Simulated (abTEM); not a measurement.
# Diffracted beams against thickness: BP along [001]

BP (space group F4̄3m, No. 216); a = 4.551 Å. A parallel beam of 300 keV electrons enters along [001]; the intensities behind ever thicker crystals come from a multislice simulation (abTEM), averaged over 3 snapshots of vibrating atoms. Each diffracted beam stands for itself alone; its equivalents by symmetry are as strong.

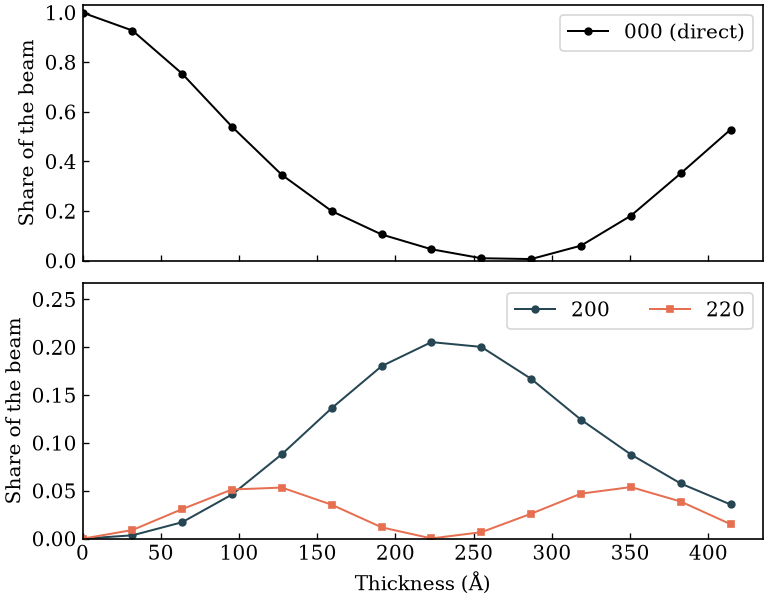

The direct beam falls to 1 % near 287 Å and is back at 53 % near 414 Å. This swing comes from repeated scattering: what leaves the direct beam returns to it further down. The strongest diffracted beam, 200, reaches 20.5 % at 223 Å. The potential includes the change by bonding. With free atoms instead, the largest difference among the thicknesses shown is on 000 at 414 Å: 46.5 instead of 52.9 %.

The run (abTEM, diffraction pattern, BP) took 44 s on 1 thread of Intel Xeon Platinum 8559C (Emerald Rapids), shared host.
